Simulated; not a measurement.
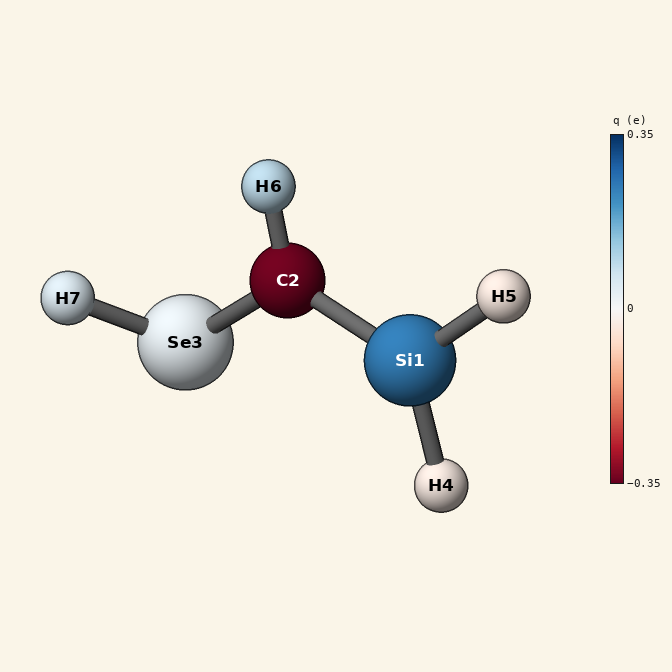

Atoms are coloured by their Mulliken charges. The computed structure is the end point of a PBE-D4/def2-SVP optimisation. No frequency run is at hand to confirm it as a minimum. Properties computed with RKS PBE-D4/def2-SVP.

Give the Mulliken charges atom by atom.

```json
{"atom": "Si1", "value (e)": "0.24"}
{"atom": "C2", "value (e)": "−0.34"}
{"atom": "Se3", "value (e)": "0.03"}
{"atom": "H4", "value (e)": "−0.03"}
{"atom": "H5", "value (e)": "−0.03"}
{"atom": "H6", "value (e)": "0.09"}
{"atom": "H7", "value (e)": "0.05"}
```

Mulliken values depend strongly on the basis set and can even reverse the polarity of a bond.

The run behind this (7 atoms in its input) took 19 s on 2 threads of Arm Neoverse V1. The host was shared, so the time is rough. The program was a development build.
